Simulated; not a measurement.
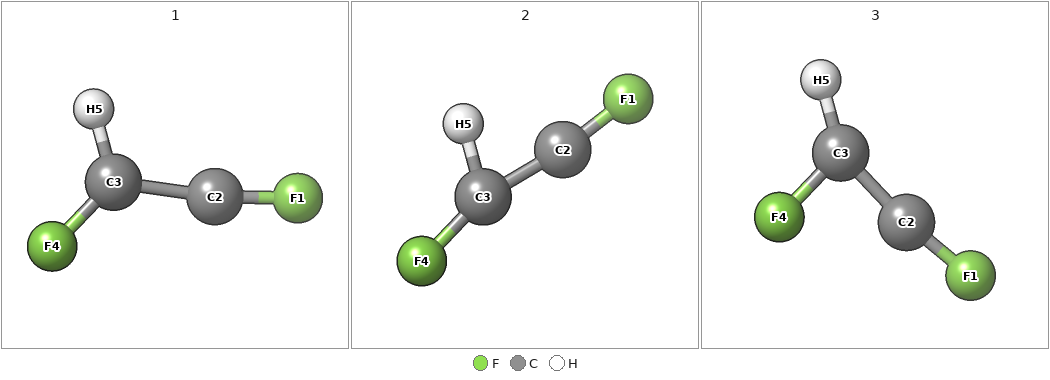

C₂HF₂, SMILES F[C+]=CF, charge +1. 
- First axis: bond length C2–C3. Second axis: angle C2–C3–F4.
- Nothing is relaxed (all other coordinates rigid).
- The scan uses a 15 × 15 grid.
- Points are written as (first, second).
- Energies: kcal/mol, counted from the lowest grid point.
- The restricted reference is unstable at some or all points, so the energies there are unreliable.
- Method: RHF-MP2, frozen core/def2-TZVP.

The numbered pictures are structures from this grid.

### Which is the most stable, and how do the others follow?

1, at (1.489 Å, 125.9°): 16.9 kcal/mol; 2, at (1.351 Å, 164.5°): 22.8 kcal/mol; 3, at (1.386 Å, 87.3°): 30.1 kcal/mol.

The map, with the structures marked:

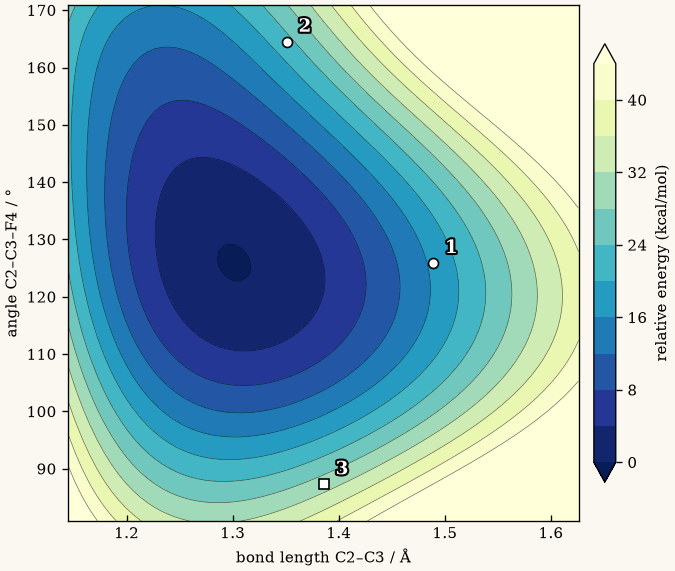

Drawn: filled contours, one colour for all values above the top of the scale. Between grid points the surface is interpolated.

Run time: the MP2/def2-TZVP run behind this (5 atoms in its input) took 14 min on one thread of Arm Neoverse V2. The host was shared, so the time is rough. The program was a development build.
